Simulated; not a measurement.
# SiC5: one candidate of a structure search

Aim: relax a trial structure of SiC5 and see where it ends.

Method: DFT PBE, scalar-relativistic, plane waves, PAW.

## (1) Starting point

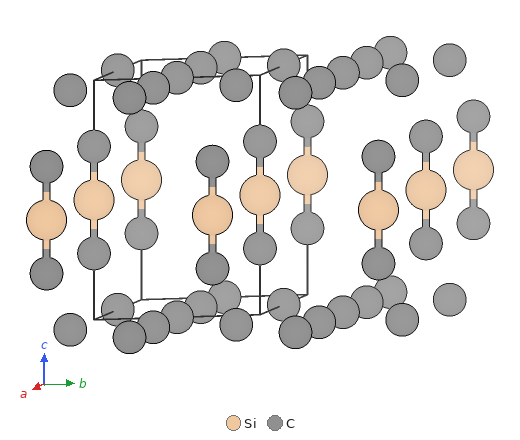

Start, viewed slightly off an axis; silicon light orange, carbon grey. 2×2×1 cells are drawn. Atoms on the faces are drawn again on the opposite ones.

Coordinates:

```xyz
6
Lattice="4.2368 0.0000 0.0000 -2.1184 3.6692 0.0000 0.0000 0.0000 5.9804" Properties=species:S:1:pos:R:3 pbc="T T T"
Si    0.0000    0.0000    2.9902
C     0.0000    0.0000    4.3259
C     0.0000    0.0000    1.6545
C     2.1184    0.0000    0.0000
C    -1.0592    1.8346    0.0000
C     1.0592    1.8346    0.0000
```

A structure generator made this guess: random cell by space group and Wyckoff sites (P6/mmm, No. 191). Lengths come from tabulated atomic sizes and are only a guess.

## (2) A first look at the guess

input.yaml

```yaml
crystal:
  lattice:
    - [4.23684786, 0.0, 0.0]
    - [-2.11842393, 3.66921788, 0.0]
    - [0.0, 0.0, 5.98043697]
  atoms:
    - { symbol: Si, position: [0.0, 0.0, 0.5] }
    - { symbol: C, position: [0.0, 0.0, 0.7233467] }
    - { symbol: C, position: [0.0, 0.0, 0.2766533] }
    - { symbol: C, position: [0.5, 0.0, 0.0] }
    - { symbol: C, position: [0.0, 0.5, 0.0] }
    - { symbol: C, position: [0.5, 0.5, 0.0] }
basis:
  ecutwfc: 420
kpoints:
  mp_grid: { grid: [6, 6, 4] }
hamiltonian:
  xc: pbe
scf:
  occupations: { method: gaussian, width: 0.1 }
  lower_state_search: "off"
output:
  forces: true
  stress: true
  eigenvalues: true
```

Command:

```
dft run input.yaml --threads 1 --pin off --max-ram 2560MiB --backend cpu --events-out ev --progress --plain --runs-dir out
```

What it wrote (excerpt; [...] marks lines left out):

```text
Warning: RAYON_NUM_THREADS=1 ignored (pool sized by the plan → 1); use --threads N
[...]
Pseudopotentials: kind: paw
Pseudopotential: Si, paw, valence charge 4, recommended cutoff 420 eV (normal), Si.paw
Pseudopotential: C, paw, valence charge 4, recommended cutoff 420 eV (normal), C.paw
Functional definition: PBE
[...]
Crystal: 6 atoms, lattice volume = 92.971 Å³
Basis set: ecut = 420 eV, 1861 PW (Γ), exchange–correlation on 60×60×80 points (8 copies of the dense FFT grid, shifted against one another)
Bands: 18, of which v1, the nominal top of the filled ones, is band 12 counted from 1 (11 counted from 0)
Symmetry: 24 space group operations
Space group: P6/mmm (ITA 191), of the structure as read, at distance tolerance 4.5e-5 Å
[...]
--- Forces (eV/Å), atoms counted from 1 ---
  atom   1  Si    -0.00000000     0.00000000     0.00000000
  atom   2  C      0.00000000     0.00000000    31.85651330
  atom   3  C      0.00000000    -0.00000000   -31.85651330
  atom   4  C     -0.00000000     0.00000000     0.00000000
  atom   5  C      0.00000000    -0.00000000     0.00000000
  atom   6  C     -0.00000000     0.00000000     0.00000000
[...]
--- Stress (GPa, compression-positive) ---
      -21.904781       0.000000      -0.000000
       -0.000000     -21.904781       0.000000
       -0.000000       0.000000     129.419602
  P = ⅓ Tr σ = 28.5367 GPa (285.367 kbar)
--- Band table (eV; the first three rows and the last of 21) ---
  k-point 0: bands = ["-11.3030", "-9.5806", "-7.6778", "-3.5097", "-3.5097", "-3.3783", "-1.1440", "-1.1440", "-0.7484", "0.6593", "1.3923", "1.3923", "2.1226", "2.1226", "3.7927", "4.0316", "4.0316", "5.4762"]
[...]
```

Run time: 3.4 s. Hardware: 1 thread of Intel Xeon Platinum 8259CL at 2.50GHz (Skylake/Cascade Lake), shared host; peak memory 0.39 GiB.

The probe gives pressure 28.5 GPa, largest force 31.86 eV/Å, gap on this mesh none (metal). A guess like this is first relaxed loosely on the coarse mesh.

## (3) Spin check on a coarse mesh

input.yaml

```yaml
crystal:
  lattice:
    - [4.23684786, 0.0, 0.0]
    - [-2.11842393, 3.66921788, 0.0]
    - [0.0, 0.0, 5.98043697]
  atoms:
    - { symbol: Si, position: [0.0, 0.0, 0.5] }
    - { symbol: C, position: [0.0, 0.0, 0.7233467], spin: 1.0 }
    - { symbol: C, position: [0.0, 0.0, 0.2766533], spin: 1.0 }
    - { symbol: C, position: [0.5, 0.0, 0.0], spin: 1.0 }
    - { symbol: C, position: [0.0, 0.5, 0.0], spin: 1.0 }
    - { symbol: C, position: [0.5, 0.5, 0.0], spin: 1.0 }
basis:
  ecutwfc: 420
kpoints:
  mp_grid: { grid: [6, 6, 4] }
hamiltonian:
  xc: pbe
scf:
  occupations: { method: gaussian, width: 0.1 }
  lower_state_search: "off"
output:
  forces: true
  stress: true
  eigenvalues: true
  populations: true
magnetization:
  spin_polarized: true
```

Command:

```
dft run input.yaml --threads 1 --pin off --max-ram 2560MiB --backend cpu --events-out ev --progress --plain --runs-dir out
```

What it wrote (excerpt; [...] marks lines left out):

```text
[...]
SCF converged after 20 iterations
Magnetization: 0.0000 μB (12.0000 up, 12.0000 down)
Absolute magnetization: 0.0000 μB (∫|ρ↑−ρ↓|, with the PAW one-centre terms)
Spin contamination: 0.0000 ħ² per cell (⟨S²⟩ above its minimum at these occupations)
[...]
--- Löwdin populations: 6 sites ---
  site symbol       q [e]    m [muB]
     0     Si      2.8394    -0.0000
     1      C      4.5850     0.0000
     2      C      4.5850     0.0000
     3      C      3.9241    -0.0000
     4      C      3.9241    -0.0000
     5      C      3.9241    -0.0000
  spilling = 0.009101 (of n_electrons = 24.000000)
```

Wall time 13 s (1 thread of Intel Xeon Platinum 8259CL at 2.50GHz (Skylake/Cascade Lake), shared host); peak memory 0.43 GiB.

Per atom:

| atom | Löwdin electrons |
| --- | --- |
| Si1 | 2.84 |
| C2 | 4.58 |
| C3 | 4.58 |
| C4 | 3.92 |
| C5 | 3.92 |
| C6 | 3.92 |

The Löwdin counts miss 0.22 of the 24 electrons, which the atomic orbitals do not span, so they are no charges.

The same cell is solved with trial moments on C. The largest site moment that stays is 0.00 μB and the cell's total 0.00 μB. The workflow keeps spin only above 0.25 μB on a site, so the next run goes without spin.

[end of part 1 of 3]
